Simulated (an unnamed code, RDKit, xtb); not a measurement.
# Isomers of C5H7F3N+, a sample narrowed down

Which of a sample of isomers of C5H7F3N+ (charge +1) is the most stable in the gas at 298.15 K, and what are its properties? The sample is small against all isomers, and the most stable one of this formula need not be in it.

Plan: many cheap relaxations first (GFN2-xTB), then density-functional screening, relaxation at PBE-D3(BJ)/def2-SVP, vibrations (at GFN2-xTB) and a final energy. The numbers are computed, not measured.

### 1 Candidates

Isomers were taken from a list of plausible structures; this is a sample, not all of them. That gives 5 candidates.

Candidates are built by distance geometry, with a force field where one applies, in up to four conformers (letters a to d).

### 2 First filter: tight binding

All 9 starts are relaxed the same way. One of them, c593b (taken from a list of plausible isomers, embedded by distance geometry and MMFF94), in full:

start.xyz reads:

```xyz
16
c593b
C      1.806480     1.805637    -1.723204
C      0.603986     1.751802    -1.153036
C      0.131261     0.577509    -0.391016
C     -0.494784    -0.538767    -1.204004
C     -1.867568     0.040555    -0.879952
F      2.222315     2.857496    -2.458172
F      2.566784     0.651599    -1.624860
F     -0.187534     2.870254    -1.231806
N     -1.192772     0.775361     0.206271
H      0.875412     0.275668     0.292862
H     -0.292699    -0.592779    -2.298425
H     -0.302935    -1.549041    -0.779318
H     -2.628610    -0.675174    -0.457060
H     -2.314302     0.671531    -1.551014
H     -1.474259     1.791899     0.312672
H     -1.288570     0.386796     1.191511
```

The run is started by

```sh
$ xtb start.xyz --gfn 2 --opt --chrg 1
```

Standard output, shortened:

```text
* xtb version 6.7.1
[...]
          :  # basis functions                  43          :
[...]
          :  # electrons                        52          :
[...]
          :  Hamiltonian                  GFN2-xTB          :
[...]
          :  net charge                          1          :
          :  unpaired electrons                  0          :
[...]
   *** convergence criteria satisfied after 10 iterations ***
[...]
   *** GEOMETRY OPTIMIZATION CONVERGED AFTER 31 ITERATIONS ***
[...]
   *** convergence criteria satisfied after 3 iterations ***
[...]
         ::                     SUMMARY                     ::
         :::::::::::::::::::::::::::::::::::::::::::::::::::::
         :: total energy             -30.899363574850 Eh    ::
         :: gradient norm              0.000358680492 Eh/a0 ::
         :: HOMO-LUMO gap              4.667855121545 eV    ::
         ::.................................................::
         :: SCC energy               -31.161768454139 Eh    ::
         :: -> isotropic ES            0.136046410959 Eh    ::
         :: -> anisotropic ES         -0.005614269935 Eh    ::
         :: -> anisotropic XC         -0.004342010106 Eh    ::
         :: -> dispersion             -0.009093383778 Eh    ::
         :: repulsion energy           0.262404879289 Eh    ::
         :: add. restraining           0.000000000000 Eh    ::
         :: total charge               1.000000000000 e     ::
         :::::::::::::::::::::::::::::::::::::::::::::::::::::
[...]
        26        2.0000           -0.5946651             -16.1817 (HOMO)
        27                         -0.4231246             -11.5138 (LUMO)
[...]
     #   Z          covCN         q      C6AA      α(0)
     1   6 C        2.555     0.329    21.458     7.572
     2   6 C        2.749     0.103    25.710     8.303
     3   6 C        4.021     0.032    19.967     6.348
     4   6 C        3.927    -0.080    21.950     6.658
     5   6 C        3.968    -0.022    20.895     6.495
     6   9 F        0.788    -0.102    10.272     3.786
     7   9 F        0.790    -0.143    10.663     3.857
     8   9 F        0.787    -0.182    11.053     3.927
     9   7 N        3.655    -0.046    22.123     6.986
    10   1 H        0.924     0.125     1.575     1.963
    11   1 H        0.925     0.115     1.651     2.009
    12   1 H        0.925     0.114     1.661     2.016
    13   1 H        0.925     0.120     1.612     1.986
    14   1 H        0.925     0.121     1.602     1.980
[...]
     #   Z sym  total        # sym  WBO       # sym  WBO       # sym  WBO
 ---------------------------------------------------------------------------
     1   6 C    3.853 --     2 C    1.658     6 F    1.053     7 F    1.014
     2   6 C    3.872 --     1 C    1.658     3 C    1.017     8 F    0.975
                             6 F    0.106
     3   6 C    3.918 --     2 C    1.017     4 C    0.967    10 H    0.956
                             9 N    0.921
     4   6 C    3.962 --     5 C    1.004    12 H    0.970    11 H    0.969
                             3 C    0.967
     5   6 C    3.892 --     4 C    1.004    14 H    0.969    13 H    0.968
                             9 N    0.935
     6   9 F    1.247 --     1 C    1.053     2 C    0.106
     7   9 F    1.188 --     1 C    1.014
     8   9 F    1.118 --     2 C    0.975
     9   7 N    3.720 --     5 C    0.935     3 C    0.921    16 H    0.917
[...]
molecular dipole:
                 x           y           z       tot (Debye)
 q only:       -2.061       0.672      -0.252
   full:       -2.106       0.872       0.037       5.795
molecular quadrupole (traceless):
[...]
          | TOTAL ENERGY              -30.899363574850 Eh   |
          | GRADIENT NORM               0.000358680492 Eh/α |
          | HOMO-LUMO GAP               4.667855121545 eV   |
           -------------------------------------------------
[...]
```

### 3 Distinct minima at GFN2-xTB

9 of the 9 relaxations converged; 2 ended on a minimum already found. 7 distinct structures remain:

```csv
label,start,SMILES after,spin,energy (kcal/mol)
c778a,drawn,CC#[N+][C@H](C)C(F)(F)F,singlet,0.0
c291b,drawn,FC(F)=C(F)C1C[NH2+]C1,singlet,18.3
c993b,drawn,C=[N+](C)CC(F)=C(F)F,singlet,18.6
c993a,drawn,C=[N+](C)CC(F)=C(F)F,singlet,18.6
c291c,drawn,FC(F)=C(F)C1C[NH2+]C1,singlet,19.3
c593b,drawn,FC(F)=C(F)[C@@H]1CC[NH2+]1,singlet,19.8
c943a,drawn,CC#C[C@H]([NH3+])C(F)(F)F,singlet,29.1
```

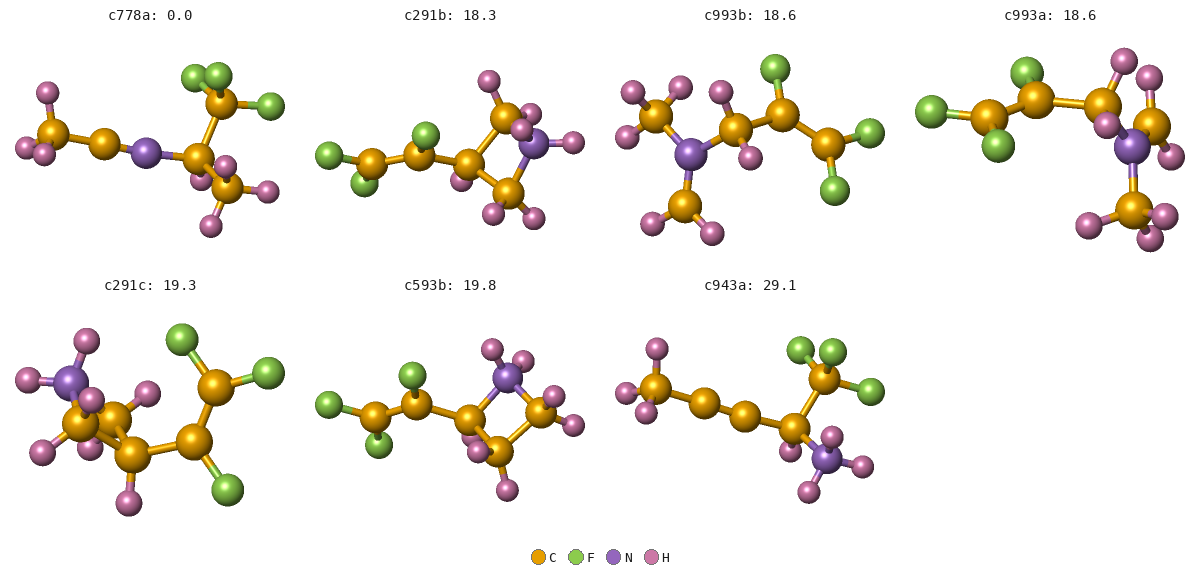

The 7 lowest minima that did not fall apart, with their GFN2-xTB energies in kcal/mol.

### 4 Single points on the low minima

A choice of the minima (the low ones first, few conformers of a pattern, up to a cap) and the lowest that fell apart get a single point at r2SCAN-D4/def2-SVP on the tight-binding geometry, and one at HF/STO-3G for comparison. The lowest singlets are also tried as triplets at the same geometry (label ending in t). The first, c778a:

input.yaml reads:

```yaml
crystal:
  periodic: [false, false, false]
  atoms:
    - {symbol: C, position_ang: [-0.424923, 3.429831, 0.405249]}
    - {symbol: C, position_ang: [-0.367968, 2.048486, 0.234223]}
    - {symbol: C, position_ang: [-0.202767, -0.474123, -0.025209]}
    - {symbol: C, position_ang: [-0.959741, -1.186935, 1.094782]}
    - {symbol: C, position_ang: [1.320302, -0.788639, 0.048648]}
    - {symbol: F, position_ang: [1.534390, -2.082388, -0.100912]}
    - {symbol: F, position_ang: [1.979194, -0.129480, -0.905979]}
    - {symbol: F, position_ang: [1.822228, -0.400377, 1.220342]}
    - {symbol: N, position_ang: [-0.350499, 0.908338, 0.068167]}
    - {symbol: H, position_ang: [-0.768954, 3.914546, -0.513270]}
    - {symbol: H, position_ang: [-1.109579, 3.683847, 1.220221]}
    - {symbol: H, position_ang: [0.572114, 3.810149, 0.650935]}
    - {symbol: H, position_ang: [-0.560150, -0.789836, -1.014645]}
    - {symbol: H, position_ang: [-0.576082, -0.893749, 2.069665]}
    - {symbol: H, position_ang: [-2.020685, -0.957619, 1.041039]}
    - {symbol: H, position_ang: [-0.832112, -2.260818, 0.979219]}
basis:
  gaussian:
    orbitals: def2-SVP
total_charge: 1
hamiltonian:
  xc: r2scan
  dispersion: d4
scf:
  lower_state_search: off
```

The run is started by

```sh
$ dft run input.yaml --threads 4 --pin off --max-ram 7830MiB --events-out events.jsonl --progress --plain --runs-dir runs
```

Standard output, shortened:

```text
Warning: RAYON_NUM_THREADS=4 ignored (pool sized by the plan → 4); use --threads N
Functional definition: r2SCAN
  name "r2SCAN"
[...]
1812 factors; their error is unknown
[...]
mean field -14913.59115946 eV, -548.0643663150 hartree, gradient 8.8e-6 eV, S^2 0.000000; 0 other end points of the search recorded, 0 dependent functions left out
reference -14913.59116887 eV, -548.0643666609 hartree; 35, 35 occupied and 126, 126 virtual orbitals, 1812 factors
Total energy: -14913.67686618 eV, -548.0675159787 hartree
Checks for a lower state left out: stability, starts, cluster_reference, orbital_swaps, neighbouring_geometries, increment
```

Run time: 1.1 s. Hardware: 4 threads of Intel Xeon 6975P-C (Granite Rapids), shared host; peak memory 0.23 GiB.

Relative energies in kcal/mol, each column from its lowest structure that stays in one piece:

```csv
label,SMILES,spin,GFN2-xTB,HF/STO-3G,r2SCAN-D4/def2-SVP
c778a,CC#[N+][C@H](C)C(F)(F)F,singlet,0.0,2.5,0.0
c943a,CC#C[C@H]([NH3+])C(F)(F)F,singlet,29.1,23.8,19.5
c593b,FC(F)=C(F)[C@@H]1CC[NH2+]1,singlet,19.8,0.0,28.3
c291b,FC(F)=C(F)C1C[NH2+]C1,singlet,18.3,2.7,28.7
c993a,C=[N+](C)CC(F)=C(F)F,singlet,18.6,24.5,30.9
c993b,C=[N+](C)CC(F)=C(F)F,singlet,18.6,24.5,32.1
c291c,FC(F)=C(F)C1C[NH2+]C1,singlet,19.3,4.3,32.5
c593bt,FC(F)=C(F)[C@@H]1CC[NH2+]1,triplet,–,–,124.4
c943at,CC#C[C@H]([NH3+])C(F)(F)F,triplet,–,–,137.6
c778at,CC#[N+][C@H](C)C(F)(F)F,triplet,–,–,139.8
```

### 5 Third filter: density-functional geometries

3 candidates are relaxed at PBE-D3(BJ)/def2-SVP (chosen among the lowest in one piece). The first, c778a:

input.yaml: that of step 4 with these lines changed.

```diff
@@ -1 +1,3 @@
+basis:
+  gaussian: {orbitals: def2-SVP}
 crystal:
@@ -11,3 +13,3 @@
     - {symbol: F, position_ang: [1.822228, -0.400377, 1.220342]}
-    - {symbol: N, position_ang: [-0.350499, 0.908338, 0.068167]}
+    - {symbol: "N", position_ang: [-0.350499, 0.908338, 0.068167]}
     - {symbol: H, position_ang: [-0.768954, 3.914546, -0.513270]}
@@ -19,10 +21,5 @@
     - {symbol: H, position_ang: [-0.832112, -2.260818, 0.979219]}
-basis:
-  gaussian:
-    orbitals: def2-SVP
+scf: {lower_state_search: off}
+relax: {f_tol: 0.006}
+hamiltonian: {xc: pbe, dispersion: d3bj}
 total_charge: 1
-hamiltonian:
-  xc: r2scan
-  dispersion: d4
-scf:
-  lower_state_search: off
```

The run is started by

```sh
$ dft run input.yaml --threads 4 --pin off --max-ram 7830MiB --events-out events.jsonl --progress --plain --runs-dir runs
```

Standard output, shortened:

```text
Warning: RAYON_NUM_THREADS=4 ignored (pool sized by the plan → 4); use --threads N
[...]
Functional definition: PBE
  name "PBE"
[...]
1812 factors; their error is unknown
[...]
mean field -14904.85289678 eV, -547.7432410844 hartree, gradient 6.2e-6 eV, S^2 0.000000; 0 other end points of the search recorded, 0 dependent functions left out
[...]
reference -14904.85293241 eV, -547.7432423938 hartree; 35, 35 occupied and 126, 126 virtual orbitals, 1812 factors
relax step   1: F+E_penalty+E_count = -14905.19182248 eV  Δ(F+E_penalty+E_count) = +0.000e0 eV  max|allowed force component| = 1.076e0 eV/Å  Δτ_max = 0.0000 Å  (21 SCF iters, accepted)
[...]
relax step   4: F+E_penalty+E_count = -14905.32152703 eV  Δ(F+E_penalty+E_count) = -1.413e-3 eV  max|allowed force component| = 1.259e-1 eV/Å  Δτ_max = 0.0072 Å  (23 SCF iters, accepted)
[...]
Atom 7 at     1.863734    -0.492656     1.249838 Å, force     0.000313     0.000078    -0.000052 eV/Å
Atom 8 at    -0.317857     0.923133     0.124881 Å, force    -0.001808     0.001291     0.001340 eV/Å
Atom 9 at    -0.826553     3.954889    -0.552356 Å, force    -0.000006    -0.000040    -0.000191 eV/Å
Atom 10 at    -1.111617     3.767587     1.229075 Å, force     0.000018    -0.000166     0.000317 eV/Å
Atom 11 at     0.578659     3.907478     0.590788 Å, force     0.000105    -0.000083    -0.000183 eV/Å
Atom 12 at    -0.536893    -0.769042    -0.998615 Å, force    -0.000392    -0.000085    -0.000224 eV/Å
Atom 13 at    -0.601512    -0.955281     2.109486 Å, force    -0.000326     0.000418    -0.000067 eV/Å
Atom 14 at    -2.050974    -0.995640     1.022886 Å, force     0.000005     0.000490     0.000178 eV/Å
Atom 15 at    -0.835045    -2.313225     0.953754 Å, force     0.000324    -0.000311    -0.000341 eV/Å
Dipole moment:    -1.122298     1.405639     0.057057 e Å
Checks for a lower state left out: stability, starts, cluster_reference, orbital_swaps, neighbouring_geometries, increment
```

Run time: 9.6 s. Hardware: 4 threads of Intel Xeon 6975P-C (Granite Rapids), shared host; peak memory 0.23 GiB.

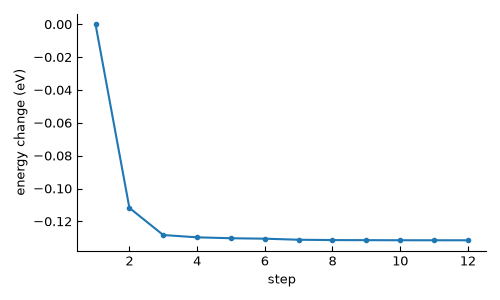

Energy along the run, all evaluated steps.

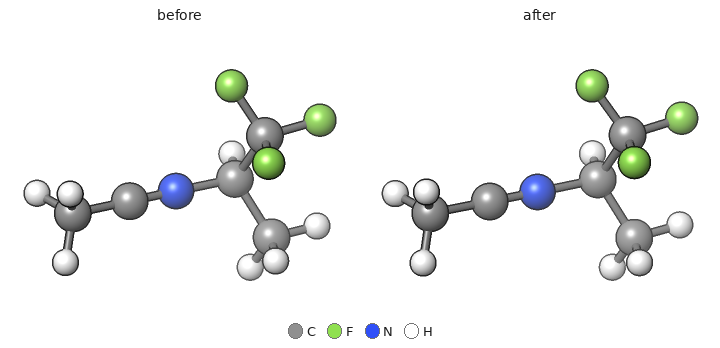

Before and after, at one scale.

After the run. Bond lengths: C1–C2 1.437 Å, C3–C4 1.529 Å, C3–C5 1.560 Å, C5–F6 1.333 Å, C5–F7 1.343 Å, C5–F8 1.343 Å, C2–N9 1.162 Å, C3–N9 1.432 Å, C1–H10 1.111 Å, C1–H11 1.111 Å, C1–H12 1.111 Å, C3–H13 1.112 Å, C4–H14 1.106 Å, C4–H15 1.106 Å, C4–H16 1.106 Å. Some angles: C1–C2–N9 179.4°, C4–C3–C5 113.2°, C4–C3–N9 111.7°, C5–C3–N9 107.3°, C3–C5–F6 108.6°, C3–C5–F7 109.9°, C3–C5–F8 110.2°, F6–C5–F7 109.7°, F6–C5–F8 109.7°, F7–C5–F8 108.7°.

### 6 After refinement

```csv
label,spin,r2SCAN-D4/def2-SVP (kcal/mol),"PBE-D3(BJ)/def2-SVP, relaxed (kcal/mol)",time
c778a,singlet,0.0,0.0,9.6 s
c943a,singlet,19.5,19.6,8.7 s
c593b,singlet,28.3,23.2,12 s
```

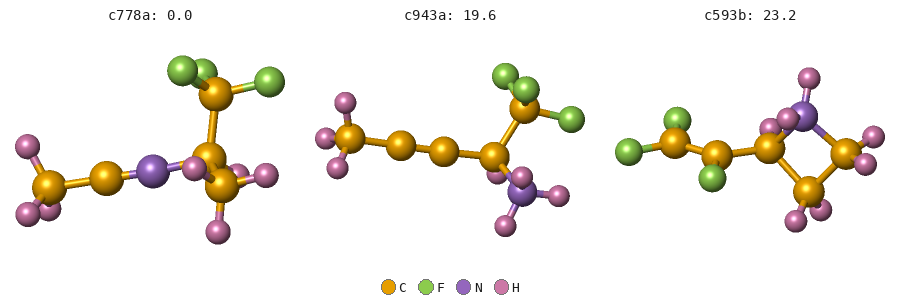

The relaxed structures, with energies at PBE-D3(BJ)/def2-SVP in kcal/mol.

(Continued in part 2 of 2.)
